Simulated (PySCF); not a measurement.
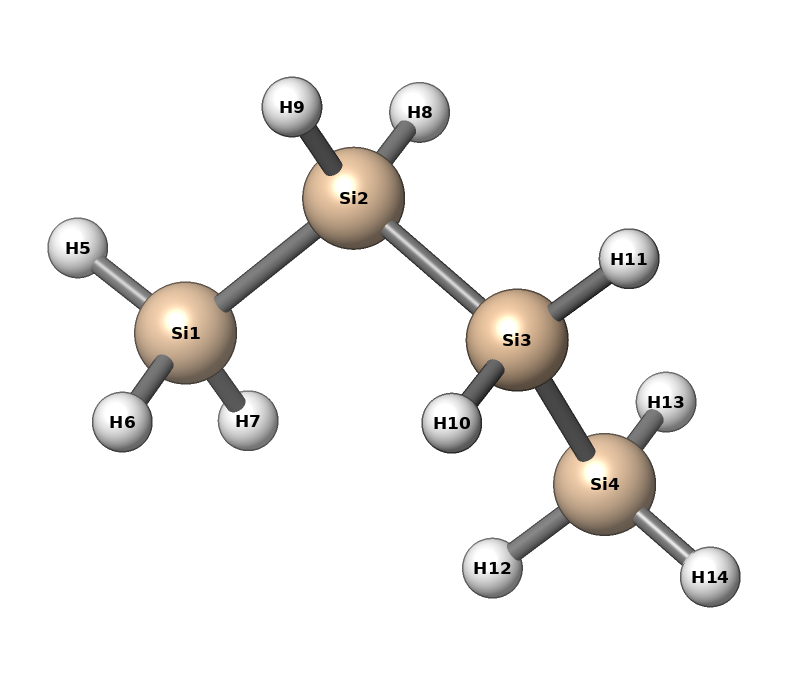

The computed structure is the end point of a PBE0-D3(BJ)/def2-SVP optimisation. No frequency run is at hand to confirm it as a minimum. Level of theory: delta-SCF UKS SCAN, def2-TZVP on the ionised atom, pcseg-1 elsewhere, spin-free X2C (PySCF 2.14.0).

Give the core-electron binding energies (to vacuum; p and d levels without spin–orbit splitting) of Si1 1s, Si1 2p, Si2 1s, Si2 2p.

| atom | level | binding energy (eV) |
| --- | --- | --- |
| Si1 | 1s | 1850.1 |
| Si1 | 2p | 107.0 |
| Si2 | 1s | 1849.7 |
| Si2 | 2p | 106.7 |

The PySCF run behind this (14 atoms in its input) took 23 s of wall time on one thread of Arm Neoverse V1, with a peak memory of 0.45 GiB. The host was shared with other jobs.
